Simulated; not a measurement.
System: BaCa₃F₈.

Method: relaxed lattice of one prototype by several density functionals, zero stress, symmetry kept, spin-unpolarised plane waves.

```
            setting          value
          prototype  fluorite host
      atoms in cell             12
periodic directions              3
```

What does the calculation give for the volume per atom by functional? The cases: PBE; PBEsol; r2SCAN.

PBEsol gives 14.736 Å³, r2SCAN 14.942 Å³ and PBE 15.485 Å³. The lattice constant a, in Å, is 7.016 for PBE, 6.905 for PBEsol and 6.942 for r2SCAN. The lattice constant c, in Å, is 4.017 for PBE, 3.948 for PBEsol and 3.961 for r2SCAN.

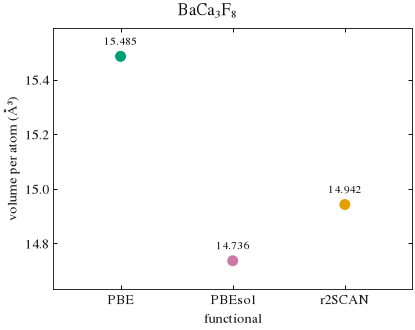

Timing: 3 timed runs behind this (inputs of 12 atoms) took 18 to 21 s of wall time each, on one NVIDIA H100 GPU, with 2 threads of AMD EPYC 7R13 (Zen 3). The machines were shared with other jobs. The program was a development build.
